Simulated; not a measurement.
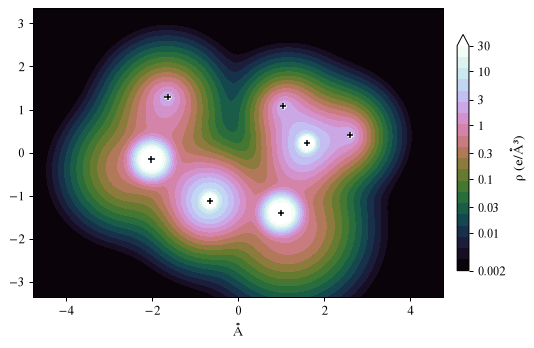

The electron density on a plane through atoms (crosses mark nuclei in the plane).

Method: isolated molecule in a Gaussian basis; Kohn-Sham density functional theory, functional PBE0.

Candidates:
A. H5NOSi2
B. CH5OSi (doublet)
C. CH4ClLiSi

Which system is this?

Candidate A: H5NOSi2 on the plane of atoms Si3, O2 and Si4, which holds N, O, Si and H. Si–O (1.66 Å): ρ at the midpoint is about 1.1 e/Å³. Si–N (1.73 Å): ρ is about 1.1 e/Å³ halfway.

Run times: 3 timed runs behind this needed 5.1 to 11 s of wall time each, on 1 to 2 threads of various Arm Neoverse and Intel Xeon processors. Shared hosts; development build.
